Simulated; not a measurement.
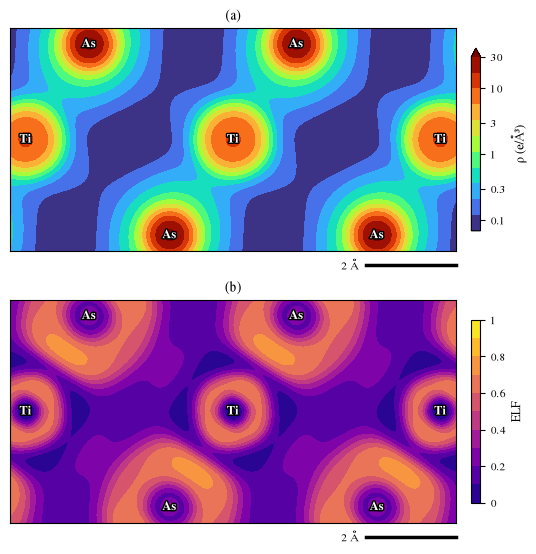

*TiAs. (a) valence pseudo-density; (b) electron localisation function on the (111) plane of the conventional cell.*

Space group P4/mmm; a generated structure, not necessarily the stable one.

Level of theory: Kohn-Sham DFT of a periodic cell, PBEsol, built-in PAW.

The density is the valence pseudo-density of a PAW calculation; it isn't the true density close to the nuclei.

> Read the bonding off the picture.

The section cuts through Ti and As sites.
Ti–As (2.53 Å): ρ is about 0.4 e/Å³ halfway; the ELF is about 0.50 at the midpoint.
Between the atoms the lowest density in this plane is 0.07 e/Å³.
The features right at Ti lie inside the PAW spheres, where the map follows smoothed inner orbitals and isn't to be read closely.

> Does the calculation make it a metal, or give it a gap?

It is metallic or semimetallic at this level of theory: no gap opens.

Time and hardware: the PBEsol cell relaxation behind this (2 atoms in its input) took 6.3 s (wall time) on 2 threads of Intel Xeon Platinum 8375C (Ice Lake), with a peak memory of 0.44 GiB. The host was shared with other jobs. The program was a development build.
